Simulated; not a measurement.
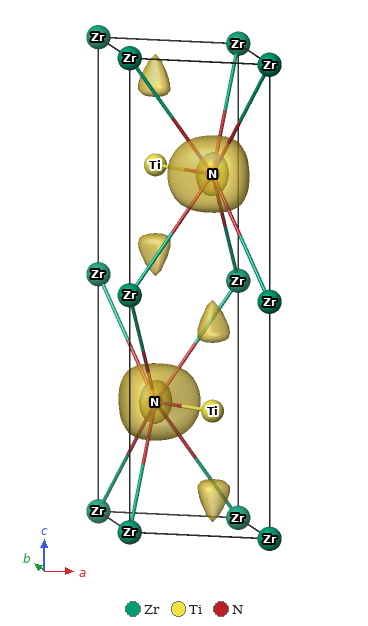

*ZrTiN. Isosurface of the electron localisation function at 0.65 (yellow), seen slightly off an axis. Only the valence region is drawn (cores and ρ < 0.01 e/Å³ removed). Sticks mark near contacts.*

Space group P6₃/mmc; a structure generated by program, which may or may not match a known phase; computed without spin polarisation.

All numbers below come from DFT PBE, scalar-relativistic, plane waves, PAW.

> Identify the bonds, lone pairs and shells in this picture.

The ELF exceeds this value in two regions wrapped around N (the valence shell of each) and four pockets between the atoms, centred on no nucleus (multi-centre or interstitial), counted in one cell of 6 atoms. Any copies at cell faces, edges or corners count once.

Values along some short contacts:
Ti–N (1.90 Å): the ELF peaks at about 0.85 in the valence shell of N, 0.6 Å from its nucleus, and is about 0.30 at the midpoint; no shared electron pair shows on this line. Zr–N (3.30 Å): the ELF is about 0.15 at the midpoint: no shared electron pair shows on this line.

> How much charge does the calculation move between the atoms?

Electrons move from Ti towards N. Bader charges: Zr +0.38, Ti +1.28 and N −1.66 e.

The PBE single point behind this (6 atoms in its input) took 3.1 min (wall time) on one thread of Intel Xeon at 2.5 GHz (Skylake/Cascade Lake), with a peak memory of 0.63 GiB. Command: `dft run input.yaml --threads 1 --pin off --max-ram 2560MiB --backend cpu --events-out ev --progress --plain --runs-dir out`. The host was shared, and the program was a development build.
